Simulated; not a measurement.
## RaCl2: single-point calculation

The run: single-point calculation of RaCl2 (slab, 9 atoms in the cell). Method and program: DFT, PBEsol, plane waves, PAW, no spin polarisation.

Figures and captions count atoms from 1; the log counts them from 0 in places.

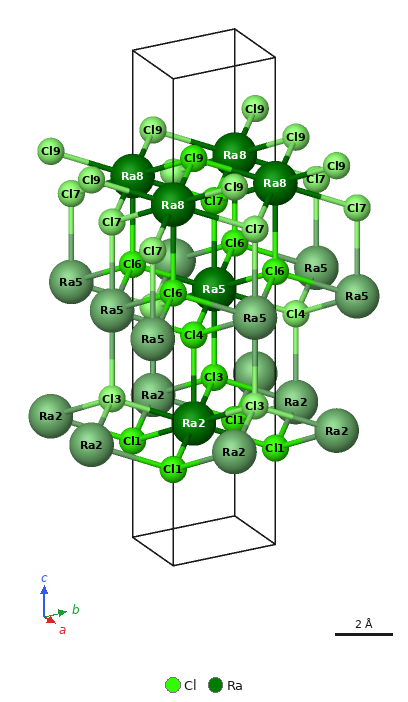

Figure 1. The structure (ball-and-stick view of the cell of the calculation, with the vacuum cut short, seen slightly off an axis; neighbours outside the cell are drawn fainter; atoms are numbered from 1 in the order of the input). Near neighbours in the crystal (not all of them lie inside the picture): Cl has 3 Ra at 3.21 Å; Ra has 7 Cl at 3.21 Å; Cl has 4 Ra at 3.21 Å; Ra has 8 Cl at 3.21 Å.

Input
```yaml
crystal:
  lattice:
    - [5.2408764448, 0.0, 0.0]
    - [-2.6204382224, 4.5387321393, 0.0]
    - [0.0, 0.0, 25.6978942457]
  atoms:
    - { symbol: Cl, position: [0.0, 0.0, 0.291852707] }
    - { symbol: Ra, position: [0.6666666667, 0.3333333333, 0.3334821656] }
    - { symbol: Cl, position: [0.3333333333, 0.6666666667, 0.3751116242] }
    - { symbol: Cl, position: [0.6666666667, 0.3333333333, 0.4583705414] }
    - { symbol: Ra, position: [0.3333333333, 0.6666666667, 0.5] }
    - { symbol: Cl, position: [0.0, 0.0, 0.5416294586] }
    - { symbol: Cl, position: [0.3333333333, 0.6666666667, 0.6248883758] }
    - { symbol: Ra, position: [0.0, 0.0, 0.6665178344] }
    - { symbol: Cl, position: [0.6666666667, 0.3333333333, 0.708147293] }
  symmetry: { detect: false }
basis:
  ecutwfc: 600
  ecutrho_ratio: 5
kpoints:
  mp_grid: { grid: [5, 5, 1] }
hamiltonian:
  xc: pbesol
scf:
  occupations: { method: gaussian, width: 0.05 }
  initial_density: { chi_scale: 0.1 }
output:
  forces: true
  eigenvalues: true
efield:
  axis: 3
  dipole_correction: true
  ramp_width: 0.04
```

Run on 2 threads of Arm Neoverse V1, 24 GiB of memory available, shared host.

Launched with:
```bash
dft run input.yaml --threads 2 --pin off --max-ram 4096MiB --backend cpu --events-out ev --progress --plain --runs-dir out
```

What the program printed
```
Engine: dft, aarch64-unknown-linux-gnu
Pseudopotentials: kind: paw
Pseudopotential: Cl, paw, valence charge 7, recommended cutoff 420 eV (normal), Cl.paw
Pseudopotential: Ra, paw, valence charge 20, recommended cutoff 540 eV (normal), Ra.paw
Functional definition: PBEsol
  exchange = pbesol_x
  correlation = pbesol_c
Crystal: 9 atoms, lattice volume = 611.274 Å³
Basis set: ecut = 600 eV, 20611 PW (Γ), exchange–correlation on 96×96×480 points (8 copies of the dense FFT grid, shifted against one another)
Bands: 62, of which v1, the nominal top of the filled ones, is band 51 counted from 1 (50 counted from 0)
Symmetry: 1 space group operations
k-points: 13 of 25 (time reversal used)
Non-local potential: Cl, projectors of the file, l = 0: 2, l = 1: 2, l = 2: 2
Non-local potential: Ra, projectors of the file, l = 0: 3, l = 1: 3, l = 2: 3, l = 3: 3
PAW form: soft (Blöchl's): semilocal exchange-correlation on the pseudo side does not see the compensation charge
PAW frozen core: Cl, regenerated for the run's functional, and the local potential with it (the file was generated under x = pbe(κ = 0.804, μ = 0.2195149727645171), c = pbe(β = 0.06672455060314922))
PAW frozen core: Ra, regenerated for the run's functional, and the local potential with it (the file was generated under x = pbe(κ = 0.804, μ = 0.2195149727645171), c = pbe(β = 0.06672455060314922))
PAW one-centre angular grid: Cl, 110 points (default); XC on 64 Gauss nodes
PAW one-centre angular grid: Ra, 590 points (default); XC on 64 Gauss nodes
Initial density: superposition of atomic densities (chi_scale 0.1, normalization cell, long waves kept (reshape's long-wave potential 0.23 eV rms))
Initial wavefunctions: pseudopotential atomic-orbital guess
Functional: x = pbesol(κ = 0.804, μ = 0.12345679012345678), c = pbesol(β = 0.046)
SCF iter   1: F=—  HF=-51951.662934 eV  |F-HF|=—  |Δ(HF+E_count)|=         —  Δρ=3.87e-2  dr2=2.07e1  ethr=3.10e-3  p=0.000 e·Å  D=8.79e-15 V/Å  ΔV_dip=-0.00 eV  dr2_dipole=6.79e-10  V_vac-E_F(+/−)=5.99/5.99 eV  ⟨swp⟩=20.5  Hψ=5767  notcnv=0
efield: sawtooth ramp at fractional position 0.9800 (placed from the atoms, in the widest stretch of the axis that holds none; the zero of the levels goes with the place), width 0.0400; the density the first Hamiltonian is built on has a dipole p = 0.000 e·Å; the dipole correction subtracts the counter field D = 8.79e-15 V/Å, which shifts the + side's vacuum level by -0.00 eV against the − side's; the planar-averaged density in the ramp window peaks in size at 2.7e-6 e/Å³
preconditioner: auto → Resta (q_TF=auto, 2.024 Å⁻¹)  ε∞=2.2  [insulator: Δε(μ)=3.643 eV  Ē_g=11.156 eV  σ=0.050 eV  W_gap=1.00  n_scr=94 (ndim 8)  ℏωp=12.2 eV  f_vac=0.470  D(μ)=0.00/eV (n_scr^D=0)  ε∞_Penn≈2.2  vacuum switching on, ρ_ref=9.0e-3 e/Å³]
SCF iter   2: F=—  HF=-51943.964711 eV  |F-HF|=—  |Δ(HF+E_count)|=    7.70e0  Δρ=1.10e-2  dr2=1.91e0  ethr=3.10e-3  p=-0.000 e·Å  D=-3.11e-6 V/Å  ΔV_dip=0.00 eV  dr2_dipole=4.72e-10  V_vac-E_F(+/−)=5.48/5.48 eV  ⟨swp⟩=5.0  Hψ=2205  notcnv=0  defer=47
SCF iter   3: F=—  HF=-51943.196786 eV  |F-HF|=—  |Δ(HF+E_count)|=   7.68e-1  Δρ=4.66e-3  dr2=2.57e-1  ethr=1.87e-3  p=0.000 e·Å  D=1.98e-6 V/Å  ΔV_dip=-0.00 eV  dr2_dipole=3.64e-11  V_vac-E_F(+/−)=4.94/4.94 eV  ⟨swp⟩=4.8  Hψ=1546  notcnv=0  defer=47
SCF iter   4: F=—  HF=-51943.161222 eV  |F-HF|=—  |Δ(HF+E_count)|=   3.56e-2  Δρ=1.24e-3  dr2=1.29e-2  ethr=2.52e-4  p=-0.000 e·Å  D=-8.62e-7 V/Å  ΔV_dip=0.00 eV  dr2_dipole=8.75e-11  V_vac-E_F(+/−)=4.56/4.56 eV  ⟨swp⟩=5.0  Hψ=1566  notcnv=0  defer=47
SCF iter   5: F=—  HF=-51943.170290 eV  |F-HF|=—  |Δ(HF+E_count)|=   9.07e-3  Δρ=4.08e-4  dr2=1.72e-3  ethr=1.27e-5  p=0.000 e·Å  D=1.75e-6 V/Å  ΔV_dip=-0.00 eV  dr2_dipole=6.53e-11  V_vac-E_F(+/−)=4.51/4.51 eV  ⟨swp⟩=3.5  Hψ=1294  notcnv=0  defer=47
SCF iter   6: F=—  HF=-51943.171412 eV  |F-HF|=—  |Δ(HF+E_count)|=   1.12e-3  Δρ=1.27e-4  dr2=1.72e-4  ethr=1.68e-6  p=-0.000 e·Å  D=-6.12e-7 V/Å  ΔV_dip=0.00 eV  dr2_dipole=1.74e-11  V_vac-E_F(+/−)=4.47/4.47 eV  ⟨swp⟩=2.0  Hψ=1422  notcnv=0  defer=47
SCF iter   7: F=—  HF=-51943.171478 eV  |F-HF|=—  |Δ(HF+E_count)|=   6.67e-5  Δρ=3.70e-5  dr2=7.59e-6  ethr=1.69e-7  p=0.000 e·Å  D=2.45e-7 V/Å  ΔV_dip=-0.00 eV  dr2_dipole=4.10e-13  V_vac-E_F(+/−)=4.48/4.48 eV  ⟨swp⟩=2.0  Hψ=1422  notcnv=0  defer=47
SCF iter   8: F=—  HF=-51943.171511 eV  |F-HF|=—  |Δ(HF+E_count)|=   3.27e-5  Δρ=1.16e-5  dr2=1.21e-6  ethr=7.44e-9  p=0.000 e·Å  D=4.14e-10 V/Å  ΔV_dip=-0.00 eV  dr2_dipole=2.75e-13  V_vac-E_F(+/−)=4.47/4.47 eV  ⟨swp⟩=2.0  Hψ=1222  notcnv=0  defer=47
SCF iter   9: F=-51943.171511 eV  HF=-51943.171511 eV  |F-HF|=3.82e-8  |Δ(HF+E_count)|=   6.84e-8  Δρ=1.97e-6  dr2=2.55e-8  ethr=9.80e-11  p=0.000 e·Å  D=1.18e-7 V/Å  ΔV_dip=-0.00 eV  dr2_dipole=2.57e-13  V_vac-E_F(+/−)=4.47/4.47 eV  ⟨swp⟩=20.9  Hψ=5659  notcnv=0
SCF 1 converged in 9 iterations: F = -51943.171511 eV  dr2 = 2.55e-8
  greatest PAW one-centre occupation: 0.994 electrons in one spin orbital (limit 2), on the Ra atom at site 7 (counted from 0), in its partial waves of l = 2
SCF converged after 9 iterations
Free energy (F): -51943.171511 eV
Harris-Foulkes:  -51943.171511 eV  (|F-HF|=3.82e-8)
Internal energy: -51943.171511 eV  (E = F + TS)
E sigma→0 (E₀):  -51943.171511 eV
Fermi energy:    0.948621 eV
Dipole field:    D = -0.000000 V/Å  (p = -0.000001 e·Å, saw-weighted, corrected)
Work function:   Φ+ = 4.4746 eV   Φ− = 4.4746 eV
Levels:          The Fermi level and band energies are counted from a zero that moves with the ramp; work functions are not
--- Per-component energies (eV) ---
  E_band       = -2472.406378
  E_kinetic    = 1942.688418
  E_local      = -56568.268785  (includes V_loc(G=0)·N_el)
  E_nonlocal   = 1638.159595
  E_hartree    = 26542.100716
  E_xc         = -2420.080090
  E_vxc        = -1318.293836  (∫ρ·V_xc dr)
  E_paw        = -37630.893020  (= ΣΔE_a)
  E_vpaw       = -1250.899880  (= ΣTr[D̂ρ^β])
  E_aug_tail   = 0.000725  (compensation charges beyond the density's cutoff)
  E_efield     = 0.000000  (sawtooth field / dipole correction)
  E_vefield    = 0.000000  (∫n·V_field dr)
  E_ewald      = 14551.995695
  E_core_change = 1.125236  (= ΣΔE_core)
  E_smearing   = -0.000000  (= −TS)
  E_closure    = -0.000000  (closes the sum)
  Σ components = -51943.171511   (vs F -51943.171511, Δ=0.00e0)
--- Forces (eV/Å), atoms counted from 1 ---
  atom   1  Cl     0.00000004     0.00000004    -0.01821776
  atom   2  Ra    -0.00000015     0.00000002     0.06618754
  atom   3  Cl     0.00000003     0.00000002     0.03530351
  atom   4  Cl     0.00000003     0.00000001    -0.06916344
  atom   5  Ra     0.00000005     0.00000009    -0.00000031
  atom   6  Cl    -0.00000006     0.00000003     0.06916356
  atom   7  Cl     0.00000003    -0.00000001    -0.03530343
  atom   8  Ra     0.00000028    -0.00000000    -0.06618596
  atom   9  Cl     0.00000000    -0.00000004     0.01821761
  max |Σ_I F_I| component: 1.31e-6 eV/Å
--- Band table (eV; the first three rows and the last of 13) ---
  k-point 0: bands = ["-62.3563", "-62.3563", "-62.3507", "-62.3507", "-62.3507", "-62.3507", "-62.3274", "-62.3274", "-62.3274", "-62.3274", "-62.1910", "-62.1910", "-62.1870", "-62.1870", "-62.1859", "-28.3927", "-28.3927", "-28.2571", "-14.3855", "-14.3459", "-14.0642", "-13.9621", "-13.6362", "-13.6309", "-10.1423", "-10.1423", "-10.1343", "-10.1343", "-10.0984", "-10.0610", "-10.0610", "-10.0544", "-9.8404", "-3.2670", "-3.2670", "-3.1602", "-2.9555", "-2.9555", "-2.8360", "-2.8360", "-2.6800", "-2.5538", "-2.1623", "-1.9995", "-1.9995", "-1.8594", "-1.7604", "-1.6957", "-1.6957", "-1.6623", "-1.6623", "3.4972", "3.9403", "4.7577", "4.7959", "4.7959", "5.0688", "5.0688", "5.2788", "5.2788", "5.3975", "5.6034"]
  k-point 1: bands = ["-62.3563", "-62.3563", "-62.3507", "-62.3507", "-62.3507", "-62.3507", "-62.3274", "-62.3274", "-62.3274", "-62.3274", "-62.1910", "-62.1910", "-62.1870", "-62.1870", "-62.1859", "-28.3908", "-28.3908", "-28.2552", "-14.4048", "-14.3339", "-14.1202", "-14.0179", "-13.6597", "-13.6565", "-10.1729", "-10.1622", "-10.1566", "-10.1437", "-10.0881", "-10.0479", "-10.0160", "-9.9511", "-9.8416", "-3.1334", "-3.1054", "-3.0396", "-2.9835", "-2.8206", "-2.7760", "-2.6874", "-2.6463", "-2.5404", "-2.3309", "-2.1586", "-2.0768", "-1.7738", "-1.7627", "-1.7498", "-1.6898", "-1.6804", "-1.6291", "4.0910", "4.3336", "4.7290", "4.8747", "4.9408", "5.0166", "5.1097", "5.2823", "5.5215", "5.7637", "5.8877"]
  k-point 2: bands = ["-62.3563", "-62.3563", "-62.3507", "-62.3507", "-62.3507", "-62.3507", "-62.3274", "-62.3274", "-62.3274", "-62.3274", "-62.1910", "-62.1910", "-62.1870", "-62.1869", "-62.1859", "-28.3878", "-28.3878", "-28.2520", "-14.4325", "-14.2884", "-14.2119", "-14.1214", "-13.7042", "-13.7007", "-10.2430", "-10.2209", "-10.2062", "-10.1978", "-10.1310", "-10.0787", "-9.8305", "-9.8221", "-9.6715", "-3.4697", "-3.0274", "-2.8770", "-2.8499", "-2.7292", "-2.6980", "-2.6451", "-2.3172", "-2.2299", "-2.1759", "-2.0980", "-2.0633", "-1.9082", "-1.8501", "-1.7829", "-1.7603", "-1.6458", "-1.6096", "4.2953", "4.6468", "4.9344", "5.0613", "5.1157", "5.4036", "5.5749", "5.7082", "5.8052", "6.0765", "6.0944"]
  k-point 12: bands = ["-62.3563", "-62.3563", "-62.3507", "-62.3507", "-62.3507", "-62.3507", "-62.3274", "-62.3274", "-62.3274", "-62.3274", "-62.1910", "-62.1910", "-62.1870", "-62.1870", "-62.1859", "-28.3884", "-28.3883", "-28.2526", "-14.4053", "-14.3158", "-14.1785", "-14.1087", "-13.7063", "-13.7053", "-10.2354", "-10.2337", "-10.1552", "-10.1199", "-10.0871", "-10.0103", "-9.9329", "-9.8374", "-9.8198", "-3.2922", "-2.9813", "-2.9635", "-2.8855", "-2.8228", "-2.7053", "-2.6414", "-2.4182", "-2.3508", "-2.2275", "-2.1613", "-2.0217", "-1.8464", "-1.8355", "-1.7920", "-1.7448", "-1.6300", "-1.6008", "4.5569", "4.7030", "4.7887", "4.9281", "5.0459", "5.1760", "5.5330", "5.5342", "5.7218", "5.9071", "5.9119"]
```

Summary

| quantity | value |
| --- | --- |
| outcome | converged |
| electrons treated | 102 |
| free energy | −51943.1715 eV |
| Fermi energy | 0.949 eV |
| gap on the k-point mesh | 5.10 eV |
| largest force (length of the vector) | 0.069 eV/Å |
| wall time | 91 s (CPU time 2.9 min) |
| peak memory | 2.2 GiB |

Remarks

Settings noted for this run: kpoints.mp_grid.grid set to [5, 5, 1] (from [6, 6, 1]); scf.initial_density.chi_scale set to 0.1; crystal.symmetry set to {"detect": false}. These settings are looser than, or depart from, a standard set-up, so the numbers are not reference values for this system. Spin–orbit coupling is left out, which matters for Ra.
